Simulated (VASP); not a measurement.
## Ge: single-point calculation

Ge (P6₃/mmc, 4 atoms in the cell), computed with DFT, PBE, plane waves, PAW (VASP 6.6.1).

The structure was built on a prototype by a generator. The geometry comes from this level: r2SCAN (a point of a series of strains). It belongs to a series of runs on one base structure; here: hydrostatic strain +3.0%.

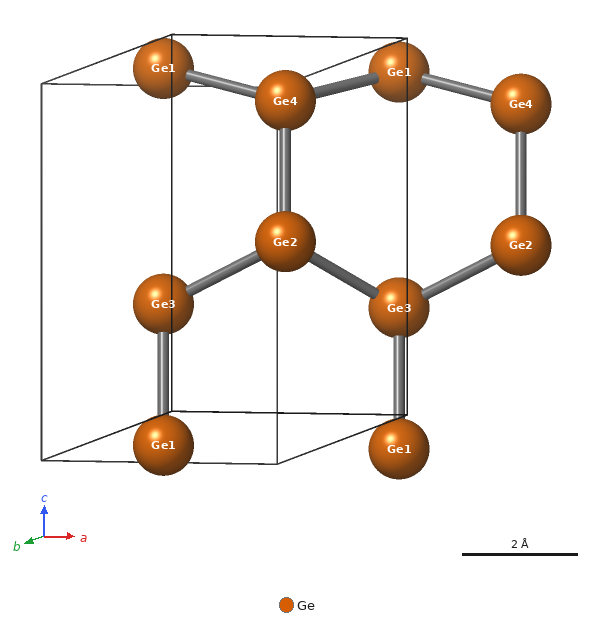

Fig. 1: The input geometry (ball-and-stick view of the cell of the calculation, repeated 2 × 1 × 1, seen at an oblique angle; atoms are numbered from 1 in the order of the input). Near neighbours in the crystal (not all of them lie inside the picture): Ge has 4 Ge at 2.53 to 2.54 Å.

### INCAR
```
ENCUT = 520.000000
SIGMA = 0.020000
EDIFF = 1.00e-07
GGA = PE
PREC = Accurate
IBRION = -1
ISIF = 2
ISMEAR = -1
NBANDS = 36
NELM = 120
NSW = 0
LASPH = .TRUE.
LCHARG = .FALSE.
LWAVE = .FALSE.
LREAL = .FALSE.
```

### KPOINTS
```
KPOINTS created by Atomic Simulation Environment
0
Gamma
12 12 4
0 0 0
```

### KPOINTS_OPT
```
special points
8
Reciprocal
0.0000000000 0.0000000000 0.0000000000 1
0.5000000000 0.0000000000 0.0000000000 1
0.3333333333 0.3333333333 0.0000000000 1
0.0000000000 0.0000000000 0.5000000000 1
0.5000000000 0.0000000000 0.5000000000 1
0.3333333333 0.3333333333 0.5000000000 1
0.0000000000 0.0000000000 -0.0545250000 1
-0.0013020000 0.0003260000 0.2187500000 1
```

### POSCAR
```
Ge
 1.0000000000000000
     4.1175436752989931    0.0000000000288674    0.0000000000000000
    -2.0587718376744970    3.5658974239864385    0.0000000000000000
     0.0000000000000000    0.0000000000000000    6.7906041127999996
 Ge
   4
Cartesian
 -0.0000000000166670  2.3772649493339149  0.0017179332832860
  2.0587718376411623  1.1886324746813910  3.3970199896832853
 -0.0000000000166670  2.3772649493339149  2.5447586090167138
  2.0587718376411623  1.1886324746813910  5.9400606654167136
```

Hardware: 1 CPU thread, shared host.

Launched with:
```bash
mpirun -np 1 vasp_std
```

### OSZICAR
```
N       E                     dE             d eps       ncg     rms          rms(c)
DAV:   1     0.510180093851E+03    0.51018E+03   -0.28357E+04  4748   0.416E+03
DAV:   2     0.708713936469E+02   -0.43931E+03   -0.42796E+03  4104   0.829E+02
DAV:   3    -0.132274425636E+02   -0.84099E+02   -0.83027E+02  4484   0.208E+02
DAV:   4    -0.179954936537E+02   -0.47681E+01   -0.47512E+01  4836   0.571E+01
DAV:   5    -0.180948675036E+02   -0.99374E-01   -0.99343E-01  4604   0.934E+00    0.399E+00
DAV:   6    -0.180137043749E+02    0.81163E-01   -0.59774E-02  4652   0.211E+00    0.236E+00
DAV:   7    -0.179675645581E+02    0.46140E-01   -0.79265E-02  4424   0.212E+00    0.184E-01
DAV:   8    -0.179707837115E+02   -0.32192E-02   -0.11503E-02  4540   0.105E+00    0.865E-02
DAV:   9    -0.179716804118E+02   -0.89670E-03   -0.84806E-04  4596   0.125E-01    0.231E-02
DAV:  10    -0.179717705319E+02   -0.90120E-04   -0.12860E-04  4804   0.910E-02    0.768E-03
DAV:  11    -0.179717818670E+02   -0.11335E-04   -0.24525E-05  4752   0.261E-02    0.288E-03
DAV:  12    -0.179717825660E+02   -0.69897E-06   -0.17399E-06  4636   0.157E-02    0.662E-04
DAV:  13    -0.179717826693E+02   -0.10332E-06   -0.14673E-07  3220   0.261E-03    0.188E-04
DAV:  14    -0.179717826617E+02    0.75979E-08   -0.25646E-08  2976   0.964E-04
   1 F= -.17971783E+02 E0= -.17971641E+02  d E =-.282705E-03
       N       E                     dE             ncg
DAV:   1     0.397575917391E+04   -0.10271E+05      676
DAV:   2     0.525886263945E+03   -0.34499E+04      576
DAV:   3    -0.134884349649E+03   -0.66077E+03      664
DAV:   4    -0.172191229816E+03   -0.37307E+02      652
DAV:   5    -0.173050943769E+03   -0.85971E+00      652
DAV:   6    -0.173076862014E+03   -0.25918E-01      712
DAV:   7    -0.173077804090E+03   -0.94208E-03      652
DAV:   8    -0.173077854357E+03   -0.50268E-04      764
DAV:   9    -0.173077856208E+03   -0.18511E-05      592
DAV:  10    -0.173077856275E+03   -0.66886E-07      420
```

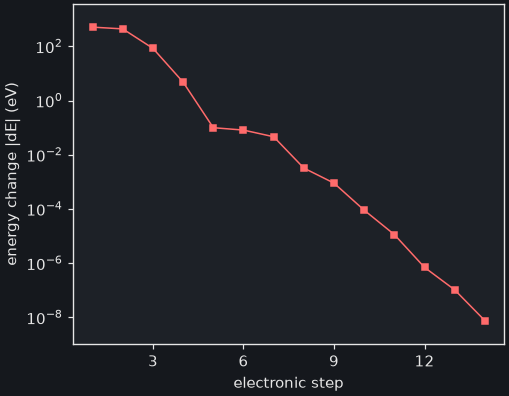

Fig. 2: Convergence of the self-consistent field: energy change |dE| against the electronic step. It takes 14 electronic steps.

### Parts of OUTCAR
```
k-points           NKPTS =     57   k-points in BZ     NKDIM =     57   number of bands    NBANDS=     36

   NELECT =      56.0000    total number of electrons

   dimension x,y,z NGX =    32 NGY =   32 NGZ =   54
   dimension x,y,z NGXF=    64 NGYF=   64 NGZF=  108

  energy-cutoff  :      520.00
  volume of cell :       99.70
      direct lattice vectors                 reciprocal lattice vectors
     4.117543675  0.000000000  0.000000000     0.242863241  0.140217157  0.000000000
    -2.058771838  3.565897424  0.000000000    -0.000000000  0.280434315  0.000000000
     0.000000000  0.000000000  6.790604113     0.000000000  0.000000000  0.147262303

 k-points in reciprocal lattice and weights: KPOINTS created by Atomic Simulation Env
   0.00000000  0.00000000  0.00000000       0.002
   0.08333333 -0.00000000  0.00000000       0.010
   0.16666667 -0.00000000  0.00000000       0.010
   0.25000000  0.00000000  0.00000000       0.010
   0.33333333  0.00000000  0.00000000       0.010
   0.41666667  0.00000000  0.00000000       0.010
   0.50000000  0.00000000  0.00000000       0.005
   0.08333333  0.08333333  0.00000000       0.010
   0.16666667  0.08333333  0.00000000       0.021
   0.25000000  0.08333333  0.00000000       0.021
   0.33333333  0.08333333  0.00000000       0.021
   0.41666667  0.08333333  0.00000000       0.021
   0.16666667  0.16666667  0.00000000       0.010
   0.25000000  0.16666667  0.00000000       0.021
   0.33333333  0.16666667  0.00000000       0.021
   0.41666667  0.16666667  0.00000000       0.010
   0.25000000  0.25000000  0.00000000       0.010
   0.33333333  0.25000000  0.00000000       0.021
   0.33333333  0.33333333  0.00000000       0.003
   0.00000000  0.00000000  0.25000000       0.003
   0.08333333 -0.00000000  0.25000000       0.021
   0.16666667 -0.00000000  0.25000000       0.021
   0.25000000  0.00000000  0.25000000       0.021
   0.33333333  0.00000000  0.25000000       0.021
   0.41666667  0.00000000  0.25000000       0.021
   0.50000000  0.00000000  0.25000000       0.010
   0.08333333  0.08333333  0.25000000       0.021
   0.16666667  0.08333333  0.25000000       0.042
   0.25000000  0.08333333  0.25000000       0.042
   0.33333333  0.08333333  0.25000000       0.042
   0.41666667  0.08333333  0.25000000       0.042
   0.16666667  0.16666667  0.25000000       0.021
   0.25000000  0.16666667  0.25000000       0.042
   0.33333333  0.16666667  0.25000000       0.042
   0.41666667  0.16666667  0.25000000       0.021
   0.25000000  0.25000000  0.25000000       0.021
   0.33333333  0.25000000  0.25000000       0.042
   0.33333333  0.33333333  0.25000000       0.007
   0.00000000  0.00000000  0.50000000       0.002
   0.08333333 -0.00000000  0.50000000       0.010
   0.16666667 -0.00000000  0.50000000       0.010
   0.25000000  0.00000000  0.50000000       0.010
   0.33333333  0.00000000  0.50000000       0.010
   0.41666667  0.00000000  0.50000000       0.010
   0.50000000  0.00000000  0.50000000       0.005
   0.08333333  0.08333333  0.50000000       0.010
   0.16666667  0.08333333  0.50000000       0.021
   0.25000000  0.08333333  0.50000000       0.021
   0.33333333  0.08333333  0.50000000       0.021
   0.41666667  0.08333333  0.50000000       0.021
   0.16666667  0.16666667  0.50000000       0.010
   0.25000000  0.16666667  0.50000000       0.021
   0.33333333  0.16666667  0.50000000       0.021
   0.41666667  0.16666667  0.50000000       0.010
   0.25000000  0.25000000  0.50000000       0.010
   0.33333333  0.25000000  0.50000000       0.021
   0.33333333  0.33333333  0.50000000       0.003

 E-fermi :   4.1136

 k-point     1 :       0.0000    0.0000    0.0000
  band No.  band energies     occupation
      1     -20.6318      2.00000
      2     -20.6318      2.00000
      3     -20.6023      2.00000
      4     -20.6023      2.00000
      5     -20.6014      2.00000
      6     -20.5897      2.00000
      7     -20.5801      2.00000
      8     -20.5801      2.00000
      9     -20.5398      2.00000
     10     -20.5398      2.00000
     11     -20.4435      2.00000
     12     -20.4435      2.00000
     13     -20.4305      2.00000
     14     -20.4172      2.00000
     15     -20.4145      2.00000
     16     -20.4145      2.00000
     17     -20.4039      2.00000
     18     -20.4039      2.00000
     19     -20.3783      2.00000
     20     -20.3783      2.00000
     21      -7.9854      2.00000
     22      -6.1482      2.00000
     23      -3.0778      2.00000
     24       2.8035      2.00000
     25       2.8036      2.00000
     26       3.3624      2.00000
     27       3.8481      2.00000
     28       4.0190      1.98251
     29       4.2425      0.00317
     30       4.2425      0.00317
     31       6.4086      0.00000
     32       6.4086      0.00000
     33       6.8260      0.00000
     34       8.5198      0.00000
     35       8.5198      0.00000
     36      10.1436      0.00000

 k-point     2 :       0.0833   -0.0000    0.0000
  band No.  band energies     occupation
      1     -20.6354      2.00000
      2     -20.6330      2.00000
      3     -20.6049      2.00000
      4     -20.6043      2.00000
      5     -20.6022      2.00000
      6     -20.5851      2.00000
      7     -20.5772      2.00000
      8     -20.5742      2.00000
      9     -20.5369      2.00000
     10     -20.5359      2.00000
     11     -20.4484      2.00000
     12     -20.4482      2.00000
     13     -20.4365      2.00000
     14     -20.4207      2.00000
     15     -20.4133      2.00000
     16     -20.4106      2.00000
     17     -20.4072      2.00000
     18     -20.4016      2.00000
     19     -20.3764      2.00000
     20     -20.3739      2.00000
     21      -7.9163      2.00000
     22      -6.0760      2.00000
     23      -3.0811      2.00000
     24       1.9861      2.00000
     25       2.5073      2.00000
     26       2.6545      2.00000
     27       3.8912      1.99997
     28       4.0990      1.34974
     29       4.6130      0.00000
     30       4.8343      0.00000
     31       6.3963      0.00000
     32       6.6187      0.00000
     33       7.0449      0.00000
     34       8.5020      0.00000
     35       8.7986      0.00000
     36      10.5462      0.00000

 k-point     3 :       0.1667   -0.0000    0.0000
  band No.  band energies     occupation
      1     -20.6417      2.00000
      2     -20.6355      2.00000
      3     -20.6117      2.00000
      4     -20.6088      2.00000
      5     -20.6013      2.00000
      6     -20.5781      2.00000
      7     -20.5700      2.00000
      8     -20.5587      2.00000
      9     -20.5295      2.00000
     10     -20.5260      2.00000
     11     -20.4590      2.00000
     12     -20.4587      2.00000
     13     -20.4524      2.00000
     14     -20.4262      2.00000
     15     -20.4147      2.00000
     16     -20.4124      2.00000
     17     -20.4033      2.00000
     18     -20.3958      2.00000
     19     -20.3726      2.00000
     20     -20.3665      2.00000
     21      -7.7114      2.00000
     22      -5.8612      2.00000
     23      -3.1278      2.00000
     24       0.9579      2.00000
     25       1.2719      2.00000
     26       2.3133      2.00000
     27       3.5188      2.00000
     28       3.7663      2.00000
     29       5.1609      0.00000
     30       5.3406      0.00000
     31       6.8658      0.00000
     32       7.0916      0.00000
     33       7.3147      0.00000
     34       8.9145      0.00000
     35       9.5286      0.00000
     36       9.9776      0.00000

 k-point     4 :       0.2500    0.0000    0.0000
  band No.  band energies     occupation
      1     -20.6460      2.00000
      2     -20.6378      2.00000
      3     -20.6189      2.00000
      4     -20.6134      2.00000
      5     -20.5982      2.00000
      6     -20.5725      2.00000
      7     -20.5609      2.00000
      8     -20.5388      2.00000
      9     -20.5203      2.00000
     10     -20.5135      2.00000
     11     -20.4727      2.00000
     12     -20.4716      2.00000
     13     -20.4701      2.00000
     14     -20.4300      2.00000
     15     -20.4238      2.00000
     16     -20.4146      2.00000
     17     -20.3963      2.00000
     18     -20.3888      2.00000
     19     -20.3693      2.00000
     20     -20.3612      2.00000
     21      -7.3789      2.00000
     22      -5.5103      2.00000
     23      -3.3258      2.00000
     24       0.0537      2.00000
     25       0.2211      2.00000
     26       1.9425      2.00000
     27       2.9753      2.00000
     28       3.4004      2.00000
     29       5.1159      0.00000
     30       5.5761      0.00000
     31       7.3463      0.00000
     32       7.5277      0.00000
     33       7.7033      0.00000
     34       9.7355      0.00000
     35       9.9781      0.00000
     36      10.5213      0.00000

 k-point     5 :       0.3333    0.0000    0.0000
  band No.  band energies     occupation
      1     -20.6469      2.00000
      2     -20.6392      2.00000
      3     -20.6259      2.00000
      4     -20.6169      2.00000
      5     -20.5925      2.00000
      6     -20.5687      2.00000
      7     -20.5523      2.00000
      8     -20.5184      2.00000
      9     -20.5119      2.00000
     10     -20.5011      2.00000
     11     -20.4932      2.00000
     12     -20.4829      2.00000
     13     -20.4804      2.00000
     14     -20.4327      2.00000
     15     -20.4321      2.00000
     16     -20.4202      2.00000
     17     -20.3909      2.00000
     18     -20.3818      2.00000
     19     -20.3670      2.00000
     20     -20.3595      2.00000
     21      -6.9406      2.00000
     22      -5.0425      2.00000
     23      -3.7644      2.00000
     24      -1.0612      2.00000
     25      -0.0857      2.00000
     26       1.6369      2.00000
     27       2.3828      2.00000
     28       3.0968      2.00000
     29       4.9543      0.00000
     30       5.6156      0.00000
     31       7.5400      0.00000
     32       7.7483      0.00000
     33       7.8823      0.00000
     34      10.3829      0.00000
     35      10.6261      0.00000
     36      11.0821      0.00000

 [... the levels of 51 k-points are left out ...]

 k-point    57 :       0.3333    0.3333    0.5000
  band No.  band energies     occupation
      1     -20.6449      2.00000
      2     -20.6449      2.00000
      3     -20.6262      2.00000
      4     -20.6262      2.00000
      5     -20.5726      2.00000
      6     -20.5726      2.00000
      7     -20.5224      2.00000
      8     -20.5224      2.00000
      9     -20.5041      2.00000
     10     -20.5041      2.00000
     11     -20.4908      2.00000
     12     -20.4908      2.00000
     13     -20.4638      2.00000
     14     -20.4638      2.00000
     15     -20.4387      2.00000
     16     -20.4387      2.00000
     17     -20.3801      2.00000
     18     -20.3801      2.00000
     19     -20.3606      2.00000
     20     -20.3606      2.00000
     21      -5.1802      2.00000
     22      -5.1802      2.00000
     23      -3.7149      2.00000
     24      -3.7149      2.00000
     25       0.3099      2.00000
     26       0.3099      2.00000
     27       2.3201      2.00000
     28       2.3201      2.00000
     29       5.2901      0.00000
     30       5.2901      0.00000
     31       8.2995      0.00000
     32       8.2995      0.00000
     33       9.6253      0.00000
     34       9.6253      0.00000
     35      10.2544      0.00000
     36      10.2544      0.00000

  Total       -1.4416782     -1.4416782     -1.5177518     -0.0000000      0.0000000     -0.0000000
  in kB      -23.1666616    -23.1666616    -24.3891053     -0.0000000      0.0000000     -0.0000000
  external PRESSURE =     -23.5741428 kB  Pullay stress =       0.0000000 kB

 POSITION                                       TOTAL-FORCE (eV/Angst)
 -----------------------------------------------------------------------------------
     -0.00000      2.37726      0.00172         0.000000     -0.000000     -0.001071
      2.05877      1.18863      3.39702         0.000000     -0.000000     -0.001071
     -0.00000      2.37726      2.54476         0.000000     -0.000000      0.001071
      2.05877      1.18863      5.94006        -0.000000      0.000000      0.001071
 -----------------------------------------------------------------------------------
    total drift:                               -0.000000     -0.000000     -0.000058

  FREE ENERGIE OF THE ION-ELECTRON SYSTEM (eV)
  ---------------------------------------------------
  free  energy   TOTEN  =       -17.9717826617 eV

  energy  without entropy=      -17.9714999566  energy(sigma->0) =      -17.97164131
```

### Key numbers

```json
{"quantity": "outcome", "value": "converged"}
{"quantity": "space group (tolerance 0.01 Å)", "value": "P6₃/mmc (194)"}
{"quantity": "electrons treated", "value": "56"}
{"quantity": "free energy", "value": "−17.9718 eV"}
{"quantity": "Fermi energy", "value": "4.114 eV"}
{"quantity": "band gap", "value": "none (metallic)"}
{"quantity": "pressure", "value": "−2.36 GPa"}
{"quantity": "largest force (length of the vector)", "value": "0.001 eV/Å"}
{"quantity": "wall time", "value": "2.6 min"}
{"quantity": "peak memory", "value": "0.39 GiB"}
```

Hardware used: one MPI rank of Intel Xeon Platinum 8488C. The machine was shared with other jobs.
